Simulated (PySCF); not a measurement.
# Core-level calculation, with input and output: C2H3F3GeS

The run: core-level calculation of C2H3F3GeS, SMILES FC(F)=[C](F)[GeH2][SH]. Method and program: delta-SCF UKS B3LYP, pcX-2 on the ionised atom, pcseg-1 elsewhere, spin-free X2C (PySCF 2.14.0).

Figures and captions count atoms from 1; the log counts them from 0 in places.

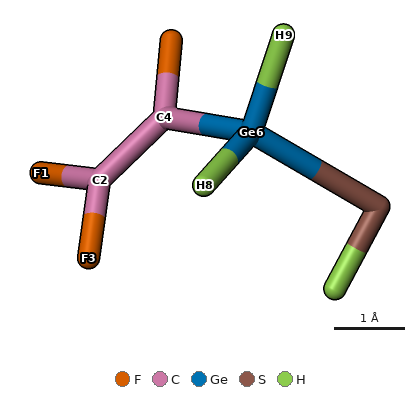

*The structure (stick view, seen at a tilt; atoms are numbered from 1 in the order of the input). Sticks mark near contacts.*

Bond lengths as drawn: C–C 1.34 Å, C–F 1.30 to 1.34 Å, C–Ge 1.95 Å, Ge–H 1.53 Å, Ge–S 2.23 Å and H–S 1.35 Å.

### Input file
```
{"job": {"kind": "xps", "xc": "B3LYP"}, "charge": 0, "multiplicity": 1}
F     -2.321391    -1.851851     0.083724
C     -1.372053    -0.992423     0.334889
F     -1.007715    -1.020601     1.596321
C     -0.804440    -0.173501    -0.554234
F     -1.224075    -0.234865    -1.824985
Ge     0.636590     1.070719    -0.136881
S      2.628130     0.098696    -0.354298
H      0.450864     1.592083     1.294308
H      0.600945     2.182593    -1.188959
H      2.463822    -0.691791     0.729148
```

The first line tells a small driver script what to run in PySCF; the rest is the geometry in Å.

Run on 1 CPU thread, shared host.

Launch command:
```bash
OMP_NUM_THREADS=1 python <driver script> task.json out
```

### What the program printed
```
ground state, core basis on atom 0 (F), 161 functions
  cycle   1  E = -2870.89370248  |g| = 7.52e-01
  cycle   2  E = -2870.71766580  |g| = 1.25e+00
  cycle   3  E = -2870.99701144  |g| = 1.02e-01
  cycle   4  E = -2870.99842994  |g| = 5.88e-02
  cycle   5  E = -2870.99905656  |g| = 1.35e-02
  cycle   6  E = -2870.99908611  |g| = 6.37e-03
  cycle   7  E = -2870.99909886  |g| = 9.28e-04
  cycle   8  E = -2870.99909851  |g| = 3.26e-04
  E(ground) = -2871.00210969 Eh
hole in F 1s of atom 0
  cycle   1  E = -2844.58899415  |g| = 2.60e+00
  cycle   2  E = -2842.52564451  |g| = 2.70e+00
[... 94 cycles left out ...]
  cycle   1  E = -2864.42175074  |g| = 1.52e+00
  cycle   2  E = -2863.01314475  |g| = 1.68e+00
  cycle   3  E = -2864.50646984  |g| = 7.27e-01
  cycle   4  E = -2864.83679338  |g| = 1.66e-01
  cycle   5  E = -2864.83958903  |g| = 1.93e-01
  cycle   6  E = -2864.85553275  |g| = 2.02e-02
  cycle   7  E = -2864.85565870  |g| = 1.45e-02
  cycle   8  E = -2864.85574976  |g| = 3.07e-03
  cycle   9  E = -2864.85575271  |g| = 1.05e-03
  cycle  10  E = -2864.85575320  |g| = 2.61e-04
  E(ion) = -2864.85927210 Eh   <S^2> = 0.7518   hole on atom = 1.001   binding energy = 169.407 eV
  2p3/2 = 169.116 eV   2p1/2 = 170.346 eV
```

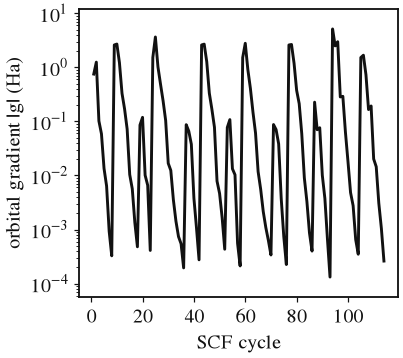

*Convergence of the self-consistent field: orbital gradient |g| against the SCF cycle.*

All cycles printed in the log are drawn one after another.

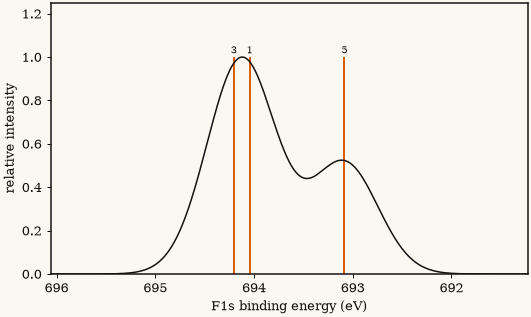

*F1s binding energies by ΔSCF of the atoms computed, labelled by atom number, with a Gaussian envelope of 0.8 eV full width.*

They run from 693.08 eV (atom 5) to 694.21 eV (atom 3).

### Summary

- outcome: converged
- wall time: 2.6 min
- peak memory: 0.67 GiB

Hardware: one thread of Arm Neoverse N1. The machine was shared with other jobs.
